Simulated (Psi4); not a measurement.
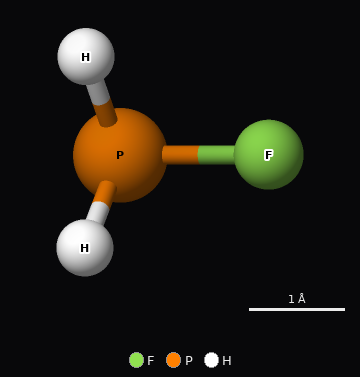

*The structure (ball-and-stick view, seen at a tilt).*

## PH2F: single-point calculation

- system: PH2F (phosphinous fluoride(8ci,9ci)), SMILES FP
- method: MP2-F12/aug-cc-pVDZ, RHF (Psi4 1.11)

The geometry comes from this level: GFN2-xTB.

**The input (run.py)**
```python
import psi4

psi4.set_memory('1600 MB')
psi4.set_num_threads(1)
psi4.set_output_file('psi4.out', False)

geom = psi4.geometry("""
0 1
F      2.19310276     1.26394332    -0.42076642
P     -0.13611697    -0.69746012    -0.90644493
H     -1.99160126     1.08519412    -0.24483292
H     -0.06538452    -1.65167732     1.57206316
units bohr
""")

psi4.set_options(dict(reference='rhf', freeze_core=True, scf_type='df', d_convergence=0.001, maxiter=80))

E, wfn = psi4.energy('mp2-f12/aug-cc-pVDZ', return_wfn=True)
print(f'total energy {E:.8f} hartree = {E * 27.211386:.5f} eV')
```

Machine: 1 thread of Intel Xeon (Sapphire Rapids), 176 GiB of memory available, shared host.

Launch command:
```bash
python run.py
```

**What the program printed**
```
Psi4 1.11 release

   => Loading Basis Set <=

    Name: AUG-CC-PVDZ
    Role: ORBITAL
    Keyword: BASIS

         ---------------------------------------------------------
                                   SCF
                              RHF Reference
                        1 Threads,   1525 MiB Core
         ---------------------------------------------------------

  ==> Geometry <==

    Molecular point group: c1
    Full point group: C1

    Geometry (in Bohr), charge = 0, multiplicity = 1:

       Center              X                  Y                   Z               Mass
    ------------   -----------------  -----------------  -----------------  -----------------
         F            1.512629578630     1.228569164524     0.247318661107    18.998403162730
         P           -0.816590151370    -0.732834275476    -0.238359848893    30.973761998420
         H           -2.672074441370     1.049819964524     0.423252161107     1.007825032230
         H           -0.745857701370    -1.687051475476     2.240148241107     1.007825032230

  Running in c1 symmetry.

  Rotational constants: A =      4.39470  B =      0.49335  C =      0.48967 [cm^-1]
  Rotational constants: A = 131749.79241  B =  14790.38137  C =  14680.04539 [MHz]
  Nuclear repulsion =   59.629017546950799

  Charge       = 0
  Multiplicity = 1
  Electrons    = 26
  Nalpha       = 13
  Nbeta        = 13

  ==> Algorithm <==

  SCF Algorithm Type is DF.
  DIIS enabled.
  MOM disabled.
  Fractional occupation disabled.
  Guess Type is SAD.
  Energy threshold   = 1.00e-08
  Density threshold  = 1.00e-03
  Integral threshold = 1.00e-12

  ==> Primary Basis <==

  Basis Set: AUG-CC-PVDZ
    Blend: AUG-CC-PVDZ
    Number of shells: 30
    Number of basis functions: 68
    Number of Cartesian functions: 72
    Spherical Harmonics?: true
    Max angular momentum: 2

   => Loading Basis Set <=

    Name: (AUG-CC-PVDZ AUX)
    Role: RIFIT
    Keyword: DF_BASIS_F12

  ==> Integral Setup <==

  DFHelper Memory: AOs need 0.008 GiB; user supplied 1.118 GiB.
  SCF_SUBTYPE=INCORE selected. In-core MEM_DF algorithm will be used.
  Using in-core AOs.

  ==> MemDFJK: Density-Fitted J/K Matrices <==

    J tasked:                   Yes
    K tasked:                   Yes
    wK tasked:                   No
    Memory [MiB]:              1144
    Algorithm:                 Core
    Schwarz Cutoff:           1E-12
    Mask sparsity (%):       0.0000
    Fitting Condition:        1E-10

   => Auxiliary Basis Set <=

  Basis Set: (AUG-CC-PVDZ AUX)
    Blend: AUG-CC-PVDZ-RI
    Number of shells: 68
    Number of basis functions: 210
    Number of Cartesian functions: 246
    Spherical Harmonics?: true
    Max angular momentum: 3

  Minimum eigenvalue in the overlap matrix is 4.1218093242E-04.
  Reciprocal condition number of the overlap matrix is 6.3023312096E-05.
    Using symmetric orthogonalization.

  ==> Pre-Iterations <==

  SCF Guess: Superposition of Atomic Densities via on-the-fly atomic UHF (no occupation information).

   -------------------------
    Irrep   Nso     Nmo
   -------------------------
     A         68      68
   -------------------------
    Total      68      68
   -------------------------

  ==> Iterations <==

                           Total Energy        Delta E     RMS |[F,P]|

   @DF-RHF iter SAD:  -440.85945196053308   -4.40859e+02   0.00000e+00
   @DF-RHF iter   1:  -441.32685312860531   -4.67401e-01   4.07877e-03 DIIS/ADIIS
   @DF-RHF iter   2:  -441.35655007956956   -2.96970e-02   2.47603e-03 DIIS/ADIIS
   @DF-RHF iter   3:  -441.36596338144761   -9.41330e-03   4.07120e-04 DIIS/ADIIS
   @DF-RHF iter   4:  -441.36669451444482   -7.31133e-04   7.37122e-05 DIIS
   @DF-RHF iter   5:  -441.36673965525631   -4.51408e-05   1.90480e-05 DIIS
   @DF-RHF iter   6:  -441.36674291295640   -3.25770e-06   3.15763e-06 DIIS
   @DF-RHF iter   7:  -441.36674298584853   -7.28921e-08   7.28572e-07 DIIS
   @DF-RHF iter   8:  -441.36674298913664   -3.28811e-09   1.44681e-07 DIIS
  Energy and wave function converged.

  ==> Post-Iterations <==

    Orbital Energies [Eh]
    ---------------------

    Doubly Occupied:

       1A    -80.039577     2A    -26.302996     3A     -7.559950
       4A     -5.451824     5A     -5.450347     6A     -5.448952
       7A     -1.594214     8A     -0.877850     9A     -0.682363
      10A     -0.678768    11A     -0.646386    12A     -0.517429
      13A     -0.406624

    Virtual:

      14A      0.035900    15A      0.056448    16A      0.067453
      17A      0.094136    18A      0.095670    19A      0.160229
      20A      0.168282    21A      0.197757    22A      0.241050
      23A      0.252932    24A      0.278355    25A      0.281735
      26A      0.338955    27A      0.361899    28A      0.370002
      29A      0.391075    30A      0.443726    31A      0.468338
      32A      0.477559    33A      0.481638    34A      0.494881
      35A      0.550520    36A      0.586854    37A      0.626071
      38A      0.837625    39A      0.848012    40A      0.853078
      41A      0.874039    42A      0.931162    43A      0.936385
      44A      0.939774    45A      0.980160    46A      1.187698
      47A      1.225305    48A      1.323078    49A      1.393736
      50A      1.478027    51A      1.576525    52A      1.591636
      53A      1.730798    54A      1.771384    55A      1.832565
      56A      1.849855    57A      1.962498    58A      1.990542
      59A      2.081831    60A      2.225607    61A      2.377280
      62A      2.388639    63A      3.141660    64A      4.880974
      65A      4.921107    66A      5.010679    67A      5.013119
      68A      5.077527

    Final Occupation by Irrep:
              A
    DOCC [    13 ]
    NA   [    13 ]
    NB   [    13 ]

  @DF-RHF Final Energy:  -441.36674298913664

   => Energetics <=

    Nuclear Repulsion Energy =             59.6290175469507986
    One-Electron Energy =                -730.6769758896343774
    Two-Electron Energy =                 229.6812153535469747
    Total Energy =                       -441.3667429891366396

Computation Completed

Properties will be evaluated at   0.000000,   0.000000,   0.000000 [a0]

Properties computed using the SCF density matrix

 Multipole Moments:

 ------------------------------------------------------------------------------------
     Multipole            Electronic (a.u.)      Nuclear  (a.u.)        Total (a.u.)
 ------------------------------------------------------------------------------------

 L = 1.  Multiply by 2.5417464519 to convert [e a0] to [Debye]
 Dipole X            :          1.4608840           -2.0531182           -0.5922342
 Dipole Y            :          0.2683186           -0.5726232           -0.3043046
 Dipole Z            :         -1.1445523            1.3138706            0.1693183
 Magnitude           :                                                    0.6870308

 ------------------------------------------------------------------------------------

	total time  =          1 seconds =       0.02 minutes

  //>>>>>>>>>>>>>>>>>>>>>>>>>>>>>>>>>>>//
  //               DFMP2               //
  //<<<<<<<<<<<<<<<<<<<<<<<<<<<<<<<<<<<//

   => Loading Basis Set <=

    Name: (AUG-CC-PVDZ AUX)
    Role: RIFIT
    Keyword: DF_BASIS_F12

	 --------------------------------------------------------
	                          DF-MP2
	      2nd-Order Density-Fitted Moller-Plesset Theory
	              RMP2 Wavefunction,   1 Threads

	 --------------------------------------------------------

   => Auxiliary Basis Set <=

  Basis Set: (AUG-CC-PVDZ AUX)
    Blend: AUG-CC-PVDZ-RI
    Number of shells: 68
    Number of basis functions: 210
    Number of Cartesian functions: 246
    Spherical Harmonics?: true
    Max angular momentum: 3

	 --------------------------------------------------------
	                 NBF =    68, NAUX =   210
	 --------------------------------------------------------
	   CLASS    FOCC     OCC    AOCC    AVIR     VIR    FVIR
	   PAIRS       6      13       7      55      55       0
	 --------------------------------------------------------

	-----------------------------------------------------------
	 ==================> DF-MP2 Energies <====================
	-----------------------------------------------------------
	 Reference Energy          =    -441.3667429891366396 [Eh]
	 Singles Energy            =      -0.0000000000000000 [Eh]
	 Same-Spin Energy          =      -0.0812370729805273 [Eh]
	 Opposite-Spin Energy      =      -0.2546861717402934 [Eh]
	 Correlation Energy        =      -0.3359232447208207 [Eh]
	 Total Energy              =    -441.7026662338574852 [Eh]
	-----------------------------------------------------------
	 ================> DF-SCS-MP2 Energies <==================
	-----------------------------------------------------------
	 SCS Same-Spin Scale       =       0.3333333333333333 [-]
	 SCS Opposite-Spin Scale   =       1.2000000000000000 [-]
	 SCS Same-Spin Energy      =      -0.0270790243268424 [Eh]
	 SCS Opposite-Spin Energy  =      -0.3056234060883521 [Eh]
	 SCS Correlation Energy    =      -0.3327024304151945 [Eh]
	 SCS Total Energy          =    -441.6994454195518074 [Eh]
	-----------------------------------------------------------

	total time  =          0 seconds =       0.00 minutes

  //>>>>>>>>>>>>>>>>>>>>>>>>>>>>>>>>>>>//
  //              MP2-F12              //
  //<<<<<<<<<<<<<<<<<<<<<<<<<<<<<<<<<<<//

 -----------------------------------------------------------
                      DF-MP2-F12/3C(FIX)
             Density-Fitted Explicitly Correlated
               2nd Order Moeller-Plesset Theory
                RMP2 Wavefunction,  1 Threads

 -----------------------------------------------------------

 Using DF INCORE algorithm

 ===> Forming the OBS and CABS <===

  Orbital Basis Set (OBS)
  Basis Set: AUG-CC-PVDZ
    Blend: AUG-CC-PVDZ
    Number of shells: 30
    Number of basis functions: 68
    Number of Cartesian functions: 72
    Spherical Harmonics?: true
    Max angular momentum: 2

  Complementary Auxiliary Basis Set (CABS)
    Orthogonalizing basis for space RIBS.
    0 linear dependencies will be 'removed'.
    Projecting out 'ALL' from 'RIBS' to obtain space 'CABS'
    0 linear dependencies will be 'removed'.
        Orbital space before projecting out:    (n = 1): 251
        Orbital space after projecting out:     (n = 1): 183

  Basis Set: CABS
    Blend: AUG-CC-PVDZ + AUG-CC-PVDZ-OPTRI
    Number of shells: 81
    Number of basis functions: 251
    Number of Cartesian functions: 297
    Spherical Harmonics?: true
    Max angular momentum: 4

  Auxiliary Basis Set
  Basis Set: (AUG-CC-PVDZ AUX)
    Blend: AUG-CC-PVDZ-RI
    Number of shells: 68
    Number of basis functions: 210
    Number of Cartesian functions: 246
    Spherical Harmonics?: true
    Max angular momentum: 3

  Frozen Core Orbitals:   6

  ----------------------------------------
      NOCC   NOBS   NCABS    NRI   NAUX
  ----------------------------------------
        13     68     183    251    210
  ----------------------------------------

 ===> Forming the Integrals <===
 No screening will be used to compute integrals
   Fock Matrix
   One-Electron Integrals
     Forming J
     Forming K

 ===> Forming the F12 Intermediate Tensors <===
   [J_AB]^(-1)
   V Intermediate
   X Intermediate
   C Intermediate
   B Intermediate

 ===> Computing F12/3C(FIX) Energy Correction <===

  i   j  |     E_F12(Singlet)     E_F12(Triplet)            E_F12
 ----------------------------------------------------------------------
  7   7  |    -0.003437744029     0.000000000000      -0.003437744029
  7   8  |    -0.002549677977    -0.000732639099      -0.003282317076
  7   9  |    -0.007305935860    -0.002284084048      -0.009590019909
  7  10  |    -0.007287439308    -0.002418253879      -0.009705693187
  7  11  |    -0.006820149472    -0.002020580758      -0.008840730230
  7  12  |    -0.001499418883    -0.000611663879      -0.002111082763
  7  13  |    -0.000872979444    -0.000428740652      -0.001301720096
  8   8  |    -0.002465356244     0.000000000000      -0.002465356244
  8   9  |    -0.002753895448    -0.001074248548      -0.003828143997
  8  10  |    -0.002258701179    -0.001259309869      -0.003518011048
  8  11  |    -0.003751394472    -0.000756156855      -0.004507551327
  8  12  |    -0.004293268941    -0.000807693351      -0.005100962292
  8  13  |    -0.003252920677    -0.000818970042      -0.004071890719
  9   9  |    -0.005031961582     0.000000000000      -0.005031961582
  9  10  |    -0.003618902302    -0.003440932202      -0.007059834504
  9  11  |    -0.003647807285    -0.002932263863      -0.006580071148
  9  12  |    -0.001619235032    -0.000970693333      -0.002589928364
  9  13  |    -0.001865790894    -0.000466481710      -0.002332272604
 10  10  |    -0.005150786564     0.000000000000      -0.005150786564
 10  11  |    -0.003379055219    -0.003170874368      -0.006549929587
 10  12  |    -0.003142041768    -0.000272059491      -0.003414101258
 10  13  |    -0.000827675830    -0.000727581502      -0.001555257332
 11  11  |    -0.004341255138     0.000000000000      -0.004341255138
 11  12  |    -0.002291731538    -0.001079400563      -0.003371132102
 11  13  |    -0.001848175648    -0.000792940199      -0.002641115847
 12  12  |    -0.003508207524     0.000000000000      -0.003508207524
 12  13  |    -0.002116557663    -0.001149998865      -0.003266556528
 13  13  |    -0.005187751578     0.000000000000      -0.005187751578

 ===> DF-MP2-F12/3C(FIX) Energies <===

     RHF Reference Energy:              -441.366742989137
     CABS Singles Correction:            -0.028184438744
     CABS-corrected Reference Energy:   -441.394927427881
     MP2 Correlation Energy:             -0.335923244721
     F12/3C(FIX) Correction Energy:      -0.124341384575
     MP2-F12/3C(FIX) Correlation Energy: -0.460264629296
  Total DF-MP2-F12/3C(FIX) Energy:      -441.855192057176

	total time  =          6 seconds =       0.10 minutes
```

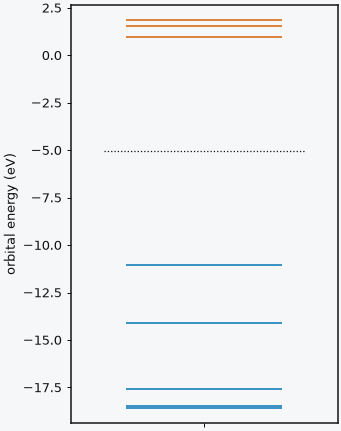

*Orbital energies near the frontier (SCF reference); the dotted line parts filled from empty levels, and levels within 0.02 eV of each other stand side by side.*

Highest filled −11.06 eV, lowest empty 0.98 eV, 12.04 eV apart.

**Key numbers**

| quantity | value |
| --- | --- |
| outcome | converged |
| total energy | −441.855192 hartree |
| SCF energy | −441.366743 hartree |
| MP2 energy | −441.702666 hartree |
| correlation energy | −0.460265 hartree |
| basis functions | 68 |
| HOMO of the SCF reference | −11.06 eV |
| LUMO of the SCF reference | 0.98 eV |
| wall time | 8.7 s |
| peak memory | 0.78 GiB |

Settings chosen away from the usual ones: d_convergence set to 0.001. These settings are looser than, or depart from, a standard set-up, so the numbers are not reference values for this system.
